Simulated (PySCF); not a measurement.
CH₉NOSi₃ (SMILES O=C[SiH2]N([SiH3])[SiH3])

Input file:

```
{"job": {"kind": "uv", "xc": "wB97X-D", "basis": "def2-SVPD", "nstates": 8, "ntriplets": 3}, "charge": 0, "multiplicity": 1}
O      1.833607    -1.881663    -0.078100
C      2.295510    -0.775158    -0.203672
Si     1.214328     0.791522    -0.197774
N     -0.387701     0.218826     0.028032
Si    -0.773666    -1.509783     0.176159
Si    -1.694510     1.377286     0.110673
H      3.392591    -0.669391    -0.326245
H      1.703341     1.633092     0.900890
H      1.428257     1.455513    -1.489364
H     -2.238940    -1.497702     0.328893
H     -0.481442    -2.190762    -1.078867
H     -0.218718    -2.034282     1.417293
H     -2.361952     1.256790     1.406030
H     -2.630121     1.133616    -0.987176
H     -1.084998     2.700086    -0.028683
```

Command:

```sh
OMP_NUM_THREADS=1 python probes_run.py task.json out
```

Geometry: GFN2-xTB.

Computed with wB97X-D/def2-SVPD, SCF density, gas phase (PySCF 2.14.0).

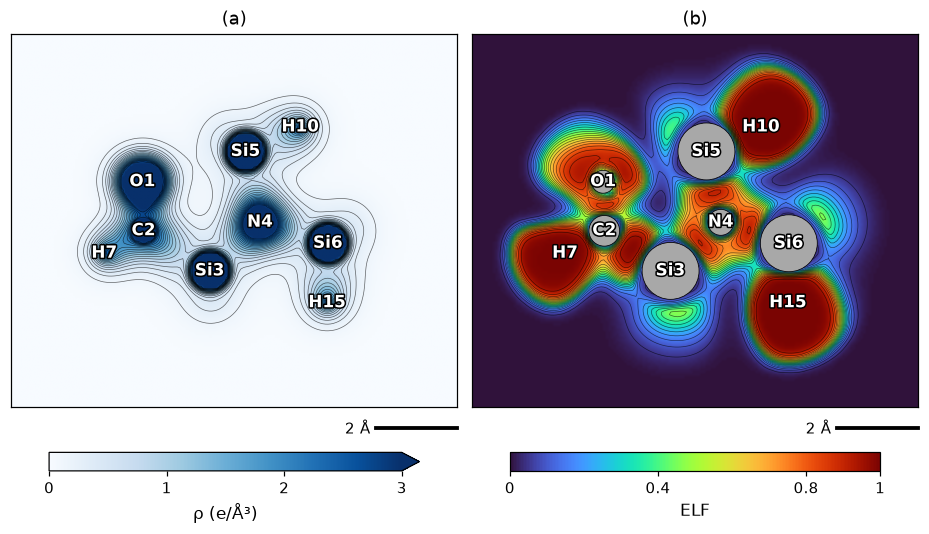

Figure 1. (a) total electron density; (b) electron localisation function on the plane of atoms N4, Si5 and H10. Grey discs cover the atomic cores in the ELF map.

Q: Read the bonding off the picture.

A: The plane passes through O, C, Si, N and H nuclei.
C–O (1.21 Å): the density is about 3.3 e/Å³ at the midpoint; the ELF peaks at about 0.85 between the atoms: a multiple bond.
Si–N (1.72 Å): ρ at the midpoint is about 1.1 e/Å³; the ELF peaks at about 0.90 between the atoms; a polar covalent bond.
C–Si (1.90 Å): the density is about 0.96 e/Å³ at the midpoint; the ELF peaks at about 1 between the atoms, as expected for a shared electron pair.
C–H (1.11 Å): the density is about 2 e/Å³ at the midpoint; the ELF climbs to about 1 towards the hydrogen, as it does in any bond to H; a covalent bond by its length.
Si–N (1.78 Å): the density is about 0.96 e/Å³ at the midpoint; the ELF peaks at about 0.90 between the atoms (a polar covalent bond).
The ELF also peaks beside O1, away from the bonds: lone-pair regions.

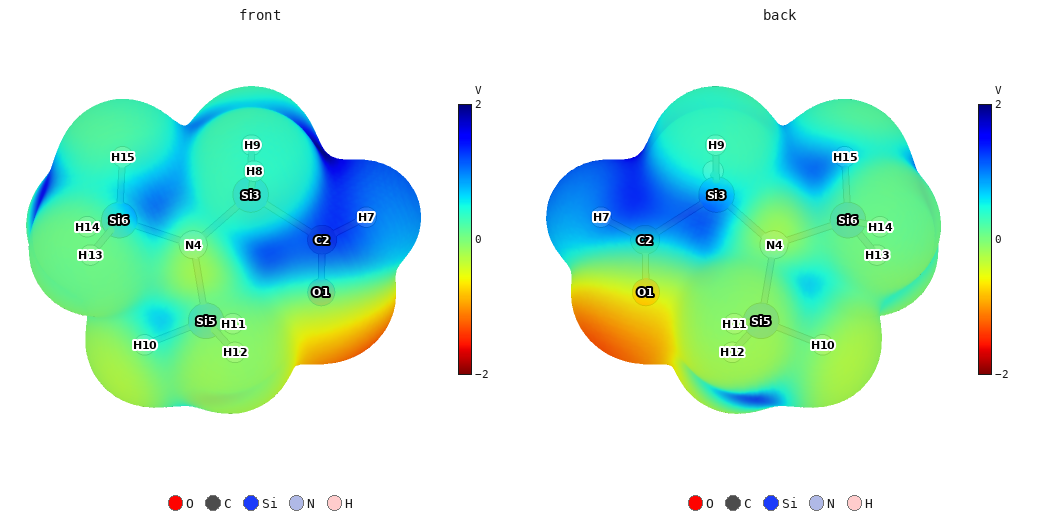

Figure 2. The electrostatic potential painted on the density surface at 0.002 e/bohr³, seen from the front and from behind; red is negative and blue positive.

Q: Which sites attract a positive test charge, and which a negative one?

A: A positive charge is drawn to the negative regions and a negative charge to the positive ones. The most negative region (about −1.3 V, or −30 kcal/mol for a unit charge) lies over O1, the most positive (about +1.8 V, or +42 kcal/mol for a unit charge) over Si3. O1 is a likely acceptor of a hydrogen bond.

Cost: the TDDFT wB97X-D/def2-SVPD run behind this (15 atoms in its input) took 1.8 min of wall time on one thread of Intel Xeon at 2.5 GHz, with a peak memory of 0.89 GiB. The host was shared, so the time is rough.
